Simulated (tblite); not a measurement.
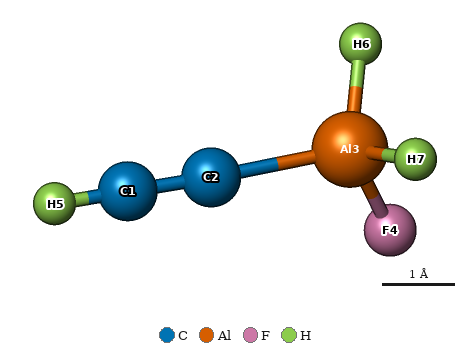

The structure (ball-and-stick view, seen at a tilt; atoms are numbered from 1 in the order of the input). Sticks mark near contacts. Bond lengths as drawn: Al–C 2.02 Å, Al–F 1.70 Å, Al–H 1.60 Å, C–C 1.21 Å and C–H 1.06 Å.

## Frequency calculation, with input and output: C2H3AlF (charge −1)

System: C2H3AlF, charge −1, SMILES C#[C][AlH2-][F].
Method: GFN2-xTB, R-SCC (tblite 0.8.0).

The geometry was optimised with GFN2-xTB.

Input (calc.py)
```python
import json
import numpy as np
from tblite.interface import Calculator
from tblite.interface import symbols_to_numbers
from ase.data import atomic_masses

symbols = list(map(str, np.loadtxt("geom.xyz", skiprows=2, usecols=0, dtype=str, ndmin=1)))
numbers = np.array(symbols_to_numbers(symbols))
positions = np.loadtxt("geom.xyz", skiprows=2, usecols=(1, 2, 3), ndmin=2) / 0.5291772

xtb = Calculator("GFN2-xTB", numbers, positions, charge=-1, uhf=0)
xtb.set("verbosity", 0)
xtb.set("accuracy", 0.01)
result = xtb.singlepoint()
h = 0.005  # bohr
n = positions.size
H, D = np.zeros((n, n)), np.zeros((n, 3))
for a in range(n):
    g, d = [], []
    for sign in (1, -1):
        x = positions.ravel().copy()
        x[a] += sign * h
        xtb.update(x.reshape(-1, 3))
        y = xtb.singlepoint()
        g.append(y.get('gradient').ravel())
        d.append(y.get('dipole'))
    H[a], D[a] = (g[0] - g[1]) / (2 * h), (d[0] - d[1]) / (2 * h)
mass = np.repeat(atomic_masses[numbers], 3)
H = (H + H.T) / 2 / np.sqrt(np.outer(mass, mass))
# project out translations and rotations
com = positions - atomic_masses[numbers] @ positions / atomic_masses[numbers].sum()
T = [np.tile(v, len(numbers)) for v in np.eye(3)] + [np.cross(com, v).ravel() for v in np.eye(3)]
U, sv, _ = np.linalg.svd((np.array(T) * np.sqrt(mass)).T)
Q = U[:, (sv > 1e-3 * sv.max()).sum():]
w, V = np.linalg.eigh(Q.T @ H @ Q)
freq = np.sign(w) * np.sqrt(np.abs(w)) * 5140.487
inten = (((Q @ V).T / np.sqrt(mass)) @ D) ** 2
inten = inten.sum(axis=1) * 974.88
print(f"E = {result.get('energy'):.8f} Eh, max gradient {np.abs(result.get('gradient')).max():.2e} Eh/bohr")
print("mode   frequency/cm^-1   IR/(km/mol)")
for i, (v, s) in enumerate(zip(freq, inten), 1):
    print(f"{i:4d} {v:14.2f} {s:14.3f}")
zpe = freq[freq > 0].sum() / 2 / 219474.63
print(f"imaginary modes: {(freq < -10).sum()}, zero-point energy {zpe:.6f} Eh = {zpe * 2625.4996:.4f} kJ/mol")
out = {k: np.asarray(result.get(k)).tolist() for k in ("energy", "gradient", "charges", "dipole", "orbital-energies", "orbital-occupations")}
out.update(symbols=symbols, positions=(positions * 0.529177210903).tolist(), frequencies=freq.tolist(), intensities=inten.tolist(), zpe=zpe)
json.dump(out, open("results.json", "w"))
```

File geom.xyz
```
7

C      0.768250    -1.522860     1.236034
C      0.317591    -0.660814     0.515322
Al    -0.388320     0.830365    -0.643687
F     -1.581547     0.219639    -1.681537
H      1.161597    -2.281453     1.866255
H     -1.062119     1.972802     0.259454
H      0.784558     1.442311    -1.551851
```

Hardware: 1 thread of Intel Xeon @ 2.70GHz, 189 GiB of memory available, shared host.

Command:
```bash
python calc.py
```

Output
```
E = -11.86950232 Eh, max gradient 2.63e-05 Eh/bohr
mode   frequency/cm^-1   IR/(km/mol)
   1          92.87          0.095
   2         123.92          0.753
   3         226.38          7.958
   4         460.56         16.361
   5         485.00        187.334
   6         492.67          8.423
   7         630.28         12.518
   8         653.05         10.537
   9         661.04         33.700
  10         751.51        797.075
  11         804.45        467.418
  12        1450.57        754.029
  13        1531.96        311.393
  14        2124.91          6.219
  15        3212.63        145.231
imaginary modes: 0, zero-point energy 0.031215 Eh = 81.9549 kJ/mol
```

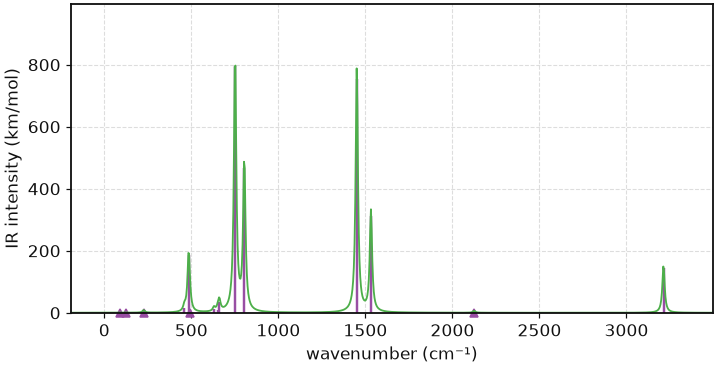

Harmonic infrared spectrum, unscaled: sticks (degenerate modes added up, dark ones marked on the axis) with a Lorentzian envelope of 16 cm⁻¹ full width, scaled to the tallest stick. 15 modes from 93 to 3213 cm⁻¹, none imaginary. The strongest line is at 752 cm⁻¹ (797 km/mol). All modes, in cm⁻¹ (km/mol): 93 (0.1), 124 (0.8), 226 (8.0), 461 (16.4), 485 (187), 493 (8.4), 630 (12.5), 653 (10.5), 661 (34), 752 (797), 804 (467), 1451 (754), 1532 (311), 2125 (6.2), 3213 (145).

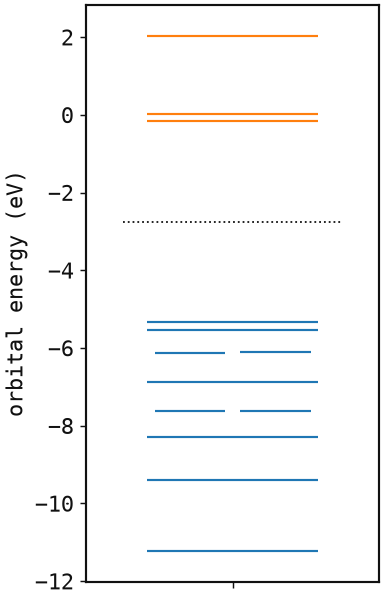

Orbital energies near the frontier; the dotted line parts filled from empty levels, and levels within 0.02 eV of each other stand side by side. Highest filled −5.34 eV, lowest empty −0.17 eV, 5.17 eV apart.

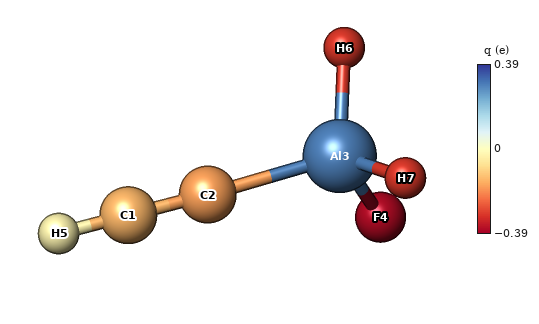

Mulliken charges, as the colour of each atom (ball-and-stick view, seen at a tilt; atoms are numbered from 1 in the order of the input). By element: C −0.17 to −0.14, Al +0.29, F −0.37 and H −0.30 to −0.02 e.

Key numbers

| quantity | value |
| --- | --- |
| outcome | converged |
| total energy | −11.869502 hartree |
| basis functions | 24 |
| largest force | 0.002 eV/Å |
| HOMO | −5.34 eV |
| LUMO | −0.17 eV |
| zero-point energy | 0.031215 hartree |
| wavenumbers, lowest and highest | 93 and 3213 cm⁻¹ |
| peak memory | 0.068 GiB |

Timing: the tblite run behind this (7 atoms in its input) needed 0.49 s (wall time) on one thread of Intel Xeon at 2.7 GHz. The machine was shared, so the time is rough.
